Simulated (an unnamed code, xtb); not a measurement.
# Ligand exchange: Si(CH3)F3 + C2H8Si → Si(CH3)(SiH3)F2 + C2H5F

Species: Si(CH3)F3 (methyltrifluorosilane), singlet; C2H8Si `CC[SiH3]`, singlet; Si(CH3)(SiH3)F2, singlet; C2H5F `CCF`, singlet. The partners trade F for SiH3: Si–F and C–SiH3 bonds give way to Si–SiH3 and C–F.

Shapes, held fixed at every level: PBE0-D4/def2-TZVP. Programs: unnamed code, xtb 6.7.1. The zero-point and thermal change to 298 K, harmonic and unscaled (PBE0-D4/def2-TZVP), is +0.8 kJ/mol.

```json
{"level": "GFN0-xTB", "kind": "semi-empirical", "ΔH(298 K) (kJ/mol)": "+101.3", "less CCSD(T)/CBS estimate": "-143.3"}
{"level": "HF/def2-TZVPP", "kind": "Hartree–Fock", "ΔH(298 K) (kJ/mol)": "+244.9", "less CCSD(T)/CBS estimate": "+0.3"}
{"level": "PBE-D4/def2-TZVPP", "kind": "GGA", "ΔH(298 K) (kJ/mol)": "+211.4", "less CCSD(T)/CBS estimate": "-33.2"}
{"level": "BHLYP-D4/def2-TZVPP", "kind": "global hybrid", "ΔH(298 K) (kJ/mol)": "+238.7", "less CCSD(T)/CBS estimate": "-5.9"}
{"level": "PBE0-D4/def2-TZVPP", "kind": "global hybrid", "ΔH(298 K) (kJ/mol)": "+223.2", "less CCSD(T)/CBS estimate": "-21.4"}
{"level": "MP2/def2-TZVPP", "kind": "perturbation theory", "ΔH(298 K) (kJ/mol)": "+258.7", "less CCSD(T)/CBS estimate": "+14.1"}
{"level": "CCSD/def2-SVP", "kind": "coupled cluster or CI", "ΔH(298 K) (kJ/mol)": "+221.7", "less CCSD(T)/CBS estimate": "-22.9"}
{"level": "CCSD/def2-TZVPP", "kind": "coupled cluster or CI", "ΔH(298 K) (kJ/mol)": "+244.8", "less CCSD(T)/CBS estimate": "+0.2"}
{"level": "CCSD(T)/CBS estimate", "kind": "coupled cluster or CI", "ΔH(298 K) (kJ/mol)": "+244.6", "less CCSD(T)/CBS estimate": "0.0"}
```

The highest level, CCSD(T)/CBS estimate, gives ΔH(298 K) = +244.6 kJ/mol; the levels span +101.3 to +258.7. GFN0-xTB strays far from the other rows. The column of differences is taken from that level and isn't an error. No measured value is set beside it here. The CBS estimate extrapolates MP2 from def2-TZVPP and def2-QZVPP and adds CCSD(T) − MP2 in the triple-zeta set, cores frozen.

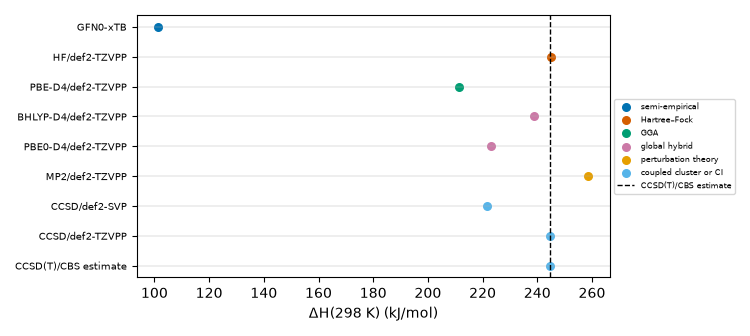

The values of the table, level by level.

Timing: PBE0-D4/def2-TZVP vibrational analysis in the unnamed code (4 runs, 8 to 11 atoms), 30 s to 2.3 min each on 2 to 4 threads. The times give a sense of scale. Some hosts were shared, so the times are rough. The unnamed code was a development build.
